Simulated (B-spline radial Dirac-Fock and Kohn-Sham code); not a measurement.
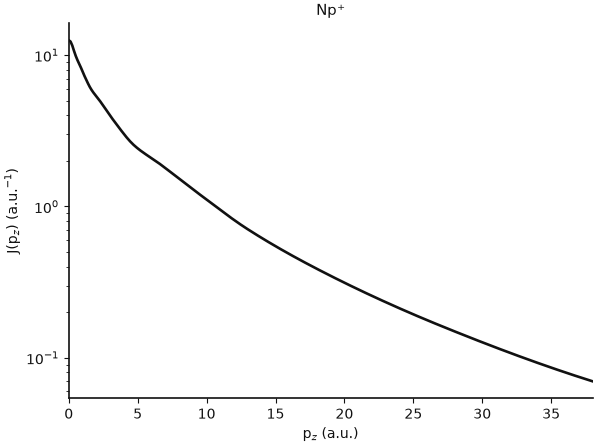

The total Compton profile J(pz). Species: neptunium in charge state +1 (Np⁺), configuration [Rn] 5f3 6d1 7s1 7p1, which is not the ground configuration. Method: the impulse approximation on the Dirac–Fock momentum density (average of configuration) (computed with a B-spline radial atomic code).

What is the area under the whole profile, from −∞ to ∞?

92, the number of electrons.

What is the peak value?

J(0) = 12.6 a.u.⁻¹.

What is the half width at half maximum?

About 1.5 a.u.
